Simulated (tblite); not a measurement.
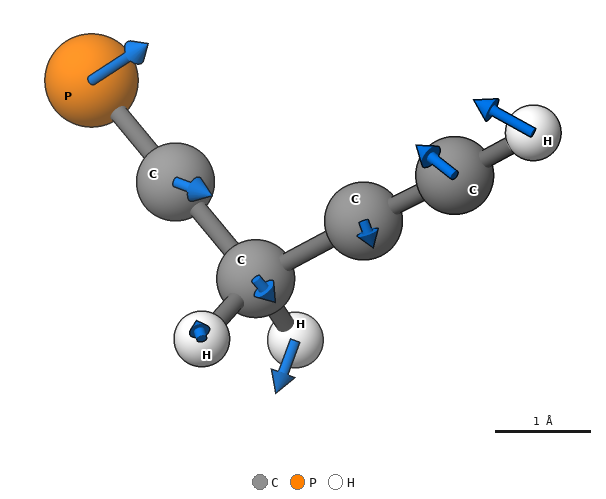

This is a relaxation of C₄H₃P. The starting structure is drawn; blue arrows show the displacements, 10 times their true length. The two geometries are superimposed by the best rigid fit.

A ball-and-stick model, seen from a free direction.

Level of theory: GFN2-xTB geometry optimisation, gas phase in tblite. 

### What did the optimiser do to the structure, and how much energy did it gain?

After 40 geometry steps the energy has fallen by 0.069 eV. The atom that moves furthest after the best rigid fit is the P atom (0.096 Å). Largest moves by element: P 0.096 Å, H 0.076 Å, C 0.061 Å. Some distances before and after: C–C 1.221 → 1.196 Å, C–C 1.469 → 1.449 Å, C–H 1.110 → 1.098 Å, C–P 1.540 → 1.551 Å. Bond angles that change, for instance: C–C–H 106.7° → 109.3°, C–C–H 112.5° → 109.9°.
